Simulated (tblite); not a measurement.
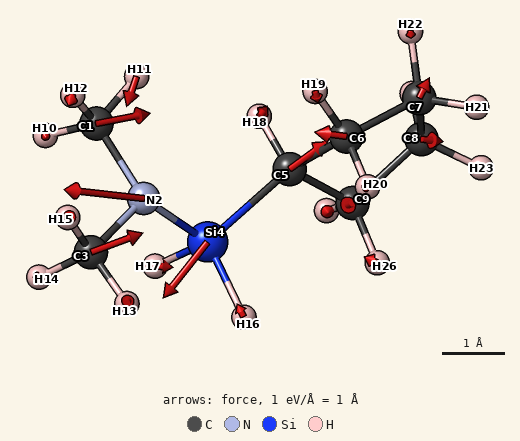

Starting geometry of C$_{7}$H$_{17}$NSi with the computed forces as red arrows. The picture is a ball-and-stick view, seen at a tilt.

All numbers below come from GFN2-xTB geometry optimisation, gas phase in tblite 0.8.0. 

Q: What follows when this structure is relaxed?

A: It isn't relaxed: the largest force vector, on the N atom, is 1.61 eV/Å. The final displacements have little in common with the starting forces (cosine between the two patterns 0.13). The atom that moves furthest after the best rigid fit is an H atom (0.51 Å). Largest moves by element: H 0.51 Å, C 0.24 Å, Si 0.10 Å, N 0.09 Å. Near-neighbour distances that change, for instance: C–N 1.484 → 1.440 Å, C–Si 1.861 → 1.895 Å, C–H 1.107 → 1.086 Å, C–C 1.544 → 1.529 Å. Among the angles between lasting bonds that change: N–Si–H 107.2° → 115.7°, C–N–C 107.7° → 111.8°, Si–C–H 107.4° → 111.1°. Over 113 geometry steps the energy falls by 4.36 kcal/mol. Cost: 1.9 s on 1 thread of Arm Neoverse N1, on a shared host.
